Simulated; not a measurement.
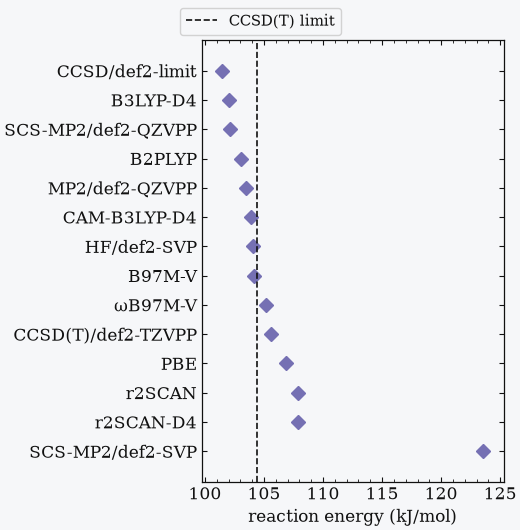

Electronic reaction energy of AlBNH₄SF (B[NH][Al]([F])[SH]) + C₂H₇FSi (C[SiH2]CF) → C₂H₈BFSi (BC[SiH2]CF) + AlNH₃SF ([NH2][Al]([F])[SH]) (SMILES in brackets) at several levels (functionals in def2-TZVPP unless a basis is named), isolated molecules at PBE0-D4 triple-zeta geometries, minima by their frequencies, no zero-point or thermal terms. The line is frozen-core CCSD(T) at the basis limit (MP2 extrapolated from triple and quadruple zeta, plus CCSD(T) less MP2 in a smaller set). B2PLYP holds a correlation term that converges slowly with the basis, so part of the distance to the limit is basis error. No dispersion term is added to B2PLYP, PBE and r2SCAN. The distance of SCS-MP2/def2-QZVPP, MP2/def2-QZVPP, HF/def2-SVP, CCSD(T)/def2-TZVPP and SCS-MP2/def2-SVP to the limit includes basis error.

Which level comes closest to the line (CCSD(T) limit), and which misses most?

Closest B97M-V (104.1 kJ/mol), against 104.4 kJ/mol; farthest SCS-MP2/def2-SVP (123.5 kJ/mol).

Give the values.

```csv
level,kJ/mol,less CCSD(T) limit
CCSD/def2-limit,101.5,−2.9
B3LYP-D4,102.1,−2.3
SCS-MP2/def2-QZVPP,102.2,−2.2
B2PLYP,103.1,−1.3
MP2/def2-QZVPP,103.5,−0.9
CAM-B3LYP-D4,103.9,−0.5
HF/def2-SVP,104.0,−0.4
B97M-V,104.1,−0.3
ωB97M-V,105.2,0.8
CCSD(T)/def2-TZVPP,105.6,1.2
PBE,106.8,2.5
r2SCAN,107.8,3.5
r2SCAN-D4,107.9,3.5
SCS-MP2/def2-SVP,123.5,19.1
CCSD(T) limit,104.4,0.0
```

Caveats: one conformer of each flexible molecule.
